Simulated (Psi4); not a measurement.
# Run report: SiNH$_{3}$ClO, single-point calculation

System: SiNH$_{3}$ClO, multiplicity 2.
Method: r2SCAN/cc-pVDZ, UKS (Psi4 1.11).

The geometry comes from this level: PBE0-D4/def2-TZVP.

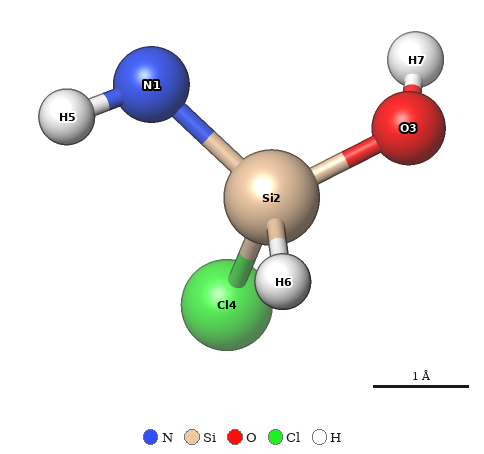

*The structure as given in the input (ball-and-stick view, seen at a tilt; atoms are numbered from 1 in the order of the input).*

## Input file (run.py)
```python
import psi4

psi4.set_memory('1600 MB')
psi4.set_num_threads(1)
psi4.core.set_output_file('psi4.out', False)

mol = psi4.geometry("""
0 2
N     -0.309900     1.111500    -0.879100
Si    -0.073900    -0.114300     0.330400
O      1.465600    -0.630300     0.304800
Cl    -1.390000    -1.593900    -0.221000
H     -1.151500     1.677300    -0.756300
H     -0.348600     0.280200     1.724700
H      1.869600    -0.798400    -0.549200
symmetry c1
""")

psi4.set_options({
    'basis': 'cc-pVDZ',
    'reference': 'uks',
    'puream': True,
    'scf_type': 'pk',
    'dft_radial_points': 99,
    'dft_spherical_points': 590,
    'maxiter': 100,
})

result = psi4.energy('r2scan', molecule=mol)
print(f'total energy {result:.8f} hartree = {result * 27.211386:.5f} eV')
```

Machine: 1 thread of AMD EPYC (Zen 3), 24 GiB of memory available, shared host.

Launch command:
```bash
python run.py
```

## Output
```
=> Loading Basis Set <=

    Name: CC-PVDZ
    Role: ORBITAL
    Keyword: BASIS

         ---------------------------------------------------------
                                   SCF
                              UKS Reference
                        1 Threads,   1525 MiB Core
         ---------------------------------------------------------

  ==> Geometry <==

    Molecular point group: c1
    Full point group: C1

    Geometry (in Angstrom), charge = 0, multiplicity = 2:

       Center              X                  Y                   Z               Mass
    ------------   -----------------  -----------------  -----------------  -----------------
         N            0.015202749251     1.656306991703    -0.821820954826    14.003074004430
         SI           0.251202749251     0.430506991703     0.387679045174    27.976926534650
         O            1.790702749251    -0.085493008297     0.362079045174    15.994914619570
         CL          -1.064897250749    -1.049093008297    -0.163720954826    34.968852682000
         H           -0.826397250749     2.222106991703    -0.699020954826     1.007825032230
         H           -0.023497250749     0.825006991703     1.781979045174     1.007825032230
         H            2.194702749251    -0.253593008297    -0.491920954826     1.007825032230

  Running in c1 symmetry.

  Rotational constants: A =      0.22420  B =      0.11744  C =      0.08649 [cm^-1]
  Rotational constants: A =   6721.29509  B =   3520.77839  C =   2592.89769 [MHz]
  Nuclear repulsion =  216.933065285409384

  Charge       = 0
  Multiplicity = 2
  Electrons    = 49
  Nalpha       = 25
  Nbeta        = 24

  ==> Algorithm <==

  SCF Algorithm Type is PK.
  DIIS enabled.
  MOM disabled.
  Fractional occupation disabled.
  Guess Type is SAD.
  Energy threshold   = 1.00e-06
  Density threshold  = 1.00e-06
  Integral threshold = 1.00e-12

  ==> Primary Basis <==

  Basis Set: CC-PVDZ
    Blend: CC-PVDZ
    Number of shells: 37
    Number of basis functions: 79
    Number of Cartesian functions: 83
    Spherical Harmonics?: true
    Max angular momentum: 2

  ==> DFT Potential <==

   => LibXC <=

    Version 7.1.2

   => Composite Functional: R2SCAN <=

    r2SCAN Meta-GGA XC Functional  (0.1021/acs.jpclett.0c02405)

    Deriv               =              1
    GGA                 =           TRUE
    Meta                =           TRUE

    Exchange Hybrid     =          FALSE
    MP2 Hybrid          =          FALSE

   => Exchange Functionals <=

    1.0000   XC_MGGA_X_R2SCAN

   => Correlation Functionals <=

    1.0000   XC_MGGA_C_R2SCAN

   => LibXC Density Thresholds  <==

    XC_MGGA_C_R2SCAN:  1.00E-15
    XC_MGGA_X_R2SCAN:  1.00E-11

   => Molecular Quadrature <=

    Radial Scheme          =       TREUTLER
    Pruning Scheme         =           NONE
    Nuclear Scheme         =       TREUTLER

    Blocking Scheme        =         OCTREE
    BS radius alpha        =              1
    Pruning alpha          =              1
    Radial Points          =             99
    Spherical Points       =            590
    Total Points           =         386982
    Total Blocks           =           2832
    Max Points             =            256
    Max Functions          =             79
    Weights Tolerance      =       1.00E-15

  ==> Integral Setup <==

  Using in-core PK algorithm.
   Calculation information:
      Number of atoms:                   7
      Number of AO shells:              37
      Number of primitives:            159
      Number of atomic orbitals:        83
      Number of basis functions:        79

      Integral cutoff                 1.00e-12
      Number of threads:                 1

  Performing in-core PK
  Using 9988760 doubles for integral storage.
  We computed 242764 shell quartets total.
  Whereas there are 247456 unique shell quartets.

  ==> DiskJK: Disk-Based J/K Matrices <==

    J tasked:                  Yes
    K tasked:                   No
    wK tasked:                  No
    Memory [MiB]:              297
    Schwarz Cutoff:          1E-12

  Cached 33.3% of DFT collocation blocks in 0.640 [GiB].

  Minimum eigenvalue in the overlap matrix is 1.4067138007E-02.
  Reciprocal condition number of the overlap matrix is 3.5524854392E-03.
    Using symmetric orthogonalization.

  ==> Pre-Iterations <==

  SCF Guess: Superposition of Atomic Densities via on-the-fly atomic UHF (no occupation information).

   -------------------------
    Irrep   Nso     Nmo
   -------------------------
     A         79      79
   -------------------------
    Total      79      79
   -------------------------

  ==> Iterations <==

                        Total Energy        Delta E     RMS |[F,P]|

   @UKS iter SAD:  -880.97806097368471   -8.80978e+02   0.00000e+00
   @UKS iter   1:  -880.78042080086175    1.97640e-01   1.35094e-02 DIIS/ADIIS
   @UKS iter   2:  -877.30681912946545    3.47360e+00   2.78967e-02 DIIS/ADIIS
   @UKS iter   3:  -881.27020724495594   -3.96339e+00   6.25474e-03 DIIS/ADIIS
   @UKS iter   4:  -881.29954541612756   -2.93382e-02   5.84155e-03 DIIS/ADIIS
   @UKS iter   5:  -881.39790090950669   -9.83555e-02   7.74803e-04 DIIS/ADIIS
   @UKS iter   6:  -881.40012025840952   -2.21935e-03   4.08617e-04 DIIS/ADIIS
   @UKS iter   7:  -881.40063865011575   -5.18392e-04   1.49835e-04 DIIS/ADIIS
   @UKS iter   8:  -881.40072010647634   -8.14564e-05   4.75759e-05 DIIS
   @UKS iter   9:  -881.40072902179008   -8.91531e-06   1.29589e-05 DIIS
   @UKS iter  10:  -881.40072993525303   -9.13463e-07   3.69799e-06 DIIS
   @UKS iter  11:  -881.40073007292665   -1.37674e-07   1.71074e-06 DIIS
   @UKS iter  12:  -881.40073010530273   -3.23761e-08   8.05858e-07 DIIS
  Energy and wave function converged.

  ==> Post-Iterations <==

   Electrons on quadrature grid:
      Nalpha   =   24.9999998674 ; deviation = -1.326e-07
      Nbeta    =   23.9999998651 ; deviation = -1.349e-07
      Ntotal   =   48.9999997325 ; deviation = -2.675e-07

   @Spin Contamination Metric:   4.473948440E-03
   @S^2 Expected:                7.500000000E-01
   @S^2 Observed:                7.544739484E-01
   @S   Expected:                5.000000000E-01
   @S   Observed:                5.000000000E-01

    Orbital Energies [Eh]
    ---------------------

    Alpha Occupied:

       1A   -101.201409     2A    -65.912829     3A    -18.984808
       4A    -14.204912     5A     -9.366765     6A     -7.109423
       7A     -7.103537     8A     -7.103166     9A     -5.274251
      10A     -3.618350    11A     -3.616009    12A     -3.614479
      13A     -0.991213    14A     -0.826655    15A     -0.787327
      16A     -0.543690    17A     -0.462558    18A     -0.415237
      19A     -0.384411    20A     -0.346512    21A     -0.325078
      22A     -0.308985    23A     -0.300294    24A     -0.286957
      25A     -0.272076

    Alpha Virtual:

      26A      0.032799    27A      0.044548    28A      0.048581
      29A      0.095801    30A      0.119462    31A      0.134344
      32A      0.253977    33A      0.278503    34A      0.323533
      35A      0.339688    36A      0.353181    37A      0.383517
      38A      0.411498    39A      0.468496    40A      0.568259
      41A      0.580263    42A      0.600975    43A      0.628437
      44A      0.672545    45A      0.683662    46A      0.690408
      47A      0.752618    48A      0.772468    49A      0.811854
      50A      0.823670    51A      0.834614    52A      0.852714
      53A      0.882757    54A      0.957946    55A      1.023964
      56A      1.061610    57A      1.134043    58A      1.194737
      59A      1.248986    60A      1.316449    61A      1.357161
      62A      1.399337    63A      1.505777    64A      1.516088
      65A      1.571770    66A      1.870403    67A      1.905870
      68A      1.953968    69A      1.971131    70A      2.126870
      71A      2.159484    72A      2.194952    73A      2.341132
      74A      2.695948    75A      2.823461    76A      2.907122
      77A      2.917217    78A      3.082457    79A      3.672224

    Beta Occupied:

       1A   -101.200848     2A    -65.913042     3A    -18.984605
       4A    -14.183511     5A     -9.366446     6A     -7.108575
       7A     -7.102898     8A     -7.102734     9A     -5.274415
      10A     -3.618541    11A     -3.616344    12A     -3.614753
      13A     -0.990720    14A     -0.796786    15A     -0.753982
      16A     -0.542026    17A     -0.455282    18A     -0.407899
      19A     -0.378469    20A     -0.338472    21A     -0.317474
      22A     -0.304103    23A     -0.296472    24A     -0.254280

    Beta Virtual:

      25A     -0.159952    26A      0.034096    27A      0.050933
      28A      0.059823    29A      0.103522    30A      0.122080
      31A      0.142585    32A      0.255354    33A      0.282049
      34A      0.328683    35A      0.346612    36A      0.355439
      37A      0.385116    38A      0.414377    39A      0.472650
      40A      0.571896    41A      0.586267    42A      0.607967
      43A      0.630241    44A      0.679601    45A      0.690277
      46A      0.697248    47A      0.759632    48A      0.803617
      49A      0.826795    50A      0.838981    51A      0.855079
      52A      0.870814    53A      0.895212    54A      0.970204
      55A      1.029884    56A      1.068067    57A      1.136876
      58A      1.211200    59A      1.265173    60A      1.322347
      61A      1.365337    62A      1.409303    63A      1.511309
      64A      1.528424    65A      1.580429    66A      1.873406
      67A      1.951461    68A      1.964774    69A      1.992633
      70A      2.165112    71A      2.171707    72A      2.236480
      73A      2.363543    74A      2.697105    75A      2.822946
      76A      2.907474    77A      2.918577    78A      3.083081
      79A      3.672386

    Final Occupation by Irrep:
              A
    DOCC [    24 ]
    SOCC [     1 ]
    NA   [    25 ]
    NB   [    24 ]

  @UKS Final Energy:  -881.40073010530273

   => Energetics <=

    Nuclear Repulsion Energy =            216.9330652854093842
    One-Electron Energy =               -1648.3981921919175875
    Two-Electron Energy =                 615.8439571789620004
    DFT Exchange-Correlation Energy =     -65.7795603777565105
    Empirical Dispersion Energy =           0.0000000000000000
    VV10 Nonlocal Energy =                  0.0000000000000000
    Total Energy =                       -881.4007301053027277

  UHF NO Occupations:
  HONO-2 :   23  A 1.9996724
  HONO-1 :   24  A 1.9985645
  HONO-0 :   25  A 1.0000000
  LUNO+0 :   26  A 0.0014355
  LUNO+1 :   27  A 0.0003276
  LUNO+2 :   28  A 0.0002451
  LUNO+3 :   29  A 0.0002150

Computation Completed

Properties will be evaluated at   0.000000,   0.000000,   0.000000 [a0]

Properties computed using the SCF density matrix

 Multipole Moments:

 ------------------------------------------------------------------------------------
     Multipole            Electronic (a.u.)      Nuclear  (a.u.)        Total (a.u.)
 ------------------------------------------------------------------------------------

 L = 1.  Multiply by 2.5417464519 to convert [e a0] to [Debye]
 Dipole X            :         -2.2131281            2.2495956            0.0364674
 Dipole Y            :         -3.1699767            3.5833792            0.4134025
 Dipole Z            :         -0.8070276            0.7165335           -0.0904941
 Magnitude           :                                                    0.4247595

 ------------------------------------------------------------------------------------

	total time  =         66 seconds =       1.10 minutes
```

## Key numbers

- outcome: converged
- total energy: −881.400730 hartree
- basis functions: 79
- ⟨S²⟩: 0.754
- dipole moment: 1.08 D
- wall time: 67 s
- peak memory: 1.1 GiB
